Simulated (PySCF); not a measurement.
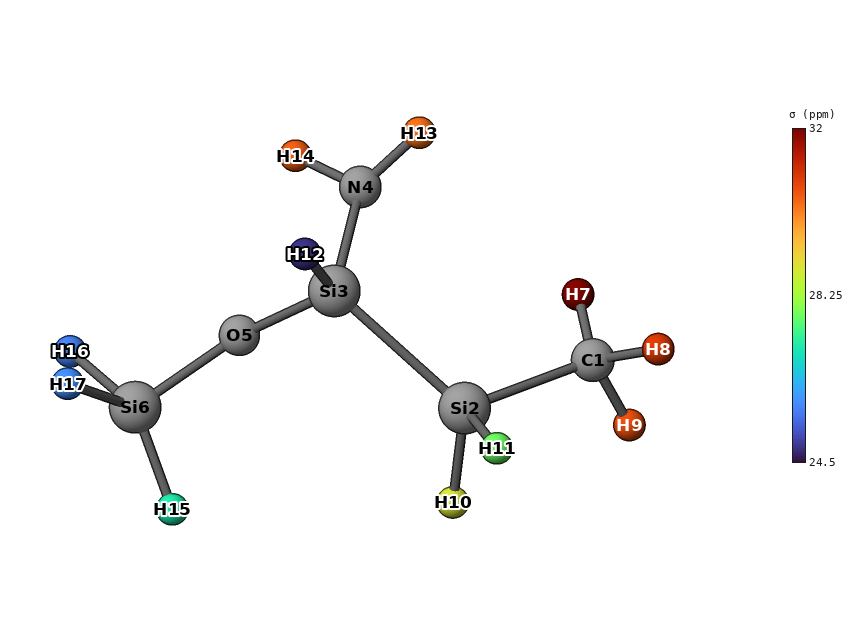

Atoms are coloured by their isotropic NMR shieldings (H only, the others grey). Geometry: a frame of a GFN2-xTB molecular-dynamics simulation, not a minimum. Method: GIAO PBE0/pcSseg-1 NMR shielding, non-relativistic, gas phase (PySCF 2.14.0).

Give the isotropic NMR shieldings of the H atoms atom by atom.

```
atom  σ (ppm)
  H7    31.88
  H8    30.86
  H9    30.61
 H10    28.88
 H11    27.79
 H12    24.88
 H13    30.25
 H14    30.44
 H15    27.13
 H16    25.74
 H17    25.86
```

The PBE0/pcSseg-1 NMR shielding run behind this (17 atoms in its input) took 65 s of wall time on one thread (processor not recorded).
